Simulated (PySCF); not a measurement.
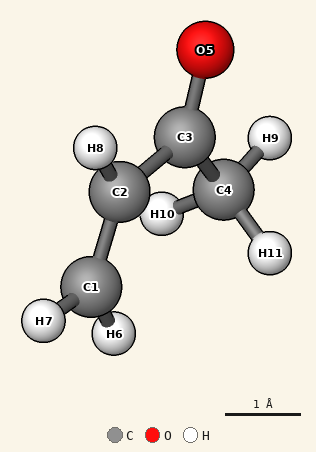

This is the input geometry for a relaxation of C₄H₆O. Style: ball-and-stick. Shown from a free direction.

The start comes from MMFF94s.

Computed with PBE0-D3(BJ)/def2-SVP geometry optimisation, gas phase (PySCF 2.14.0, density-fitted response routines).

```xyz
11

C     1.4535   -0.7462   -0.3931
C     1.0594    0.4696    0.0035
C    -0.3487    0.8587    0.2888
C    -1.4491   -0.1571    0.1341
O    -0.5793    2.0127    0.6475
H     0.7682   -1.5727   -0.5450
H     2.5059   -0.9415   -0.5790
H     1.7822    1.2684    0.1428
H    -2.4073    0.3078    0.3855
H    -1.2864   -0.9955    0.8162
H    -1.4986   -0.5041   -0.9013
```

### Predict the outcome.

The atom that moves furthest after the best rigid fit is H10 (0.13 Å). Largest moves by element: H 0.13 Å, O 0.04 Å, C 0.03 Å. Some distances before and after: C3–O5 1.230 → 1.212 Å, C1–H6 1.084 → 1.094 Å, C4–H10 1.093 → 1.100 Å, C1–H7 1.086 → 1.093 Å. Among the angles between lasting bonds that change: H10–C4–H11 110.8° → 107.4°. The energy falls by 0.031 eV in 8 geometry steps. The largest force component goes from 1.5 to 0.02 eV/Å. The run took roughly 30 core-seconds on a shared host.

Final geometry:

```xyz
11

C     1.4568   -0.7480   -0.3667
C     1.0575    0.4720    0.0049
C    -0.3474    0.8749    0.2811
C    -1.4461   -0.1497    0.1331
O    -0.5867    2.0177    0.6062
H     0.7497   -1.5719   -0.4993
H     2.5107   -0.9696   -0.5546
H     1.7762    1.2881    0.1309
H    -2.3894    0.2944    0.4729
H    -1.2335   -1.0595    0.7140
H    -1.5480   -0.4484   -0.9224
```

After the run, drawn alike:

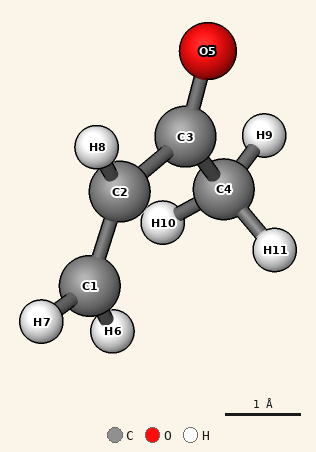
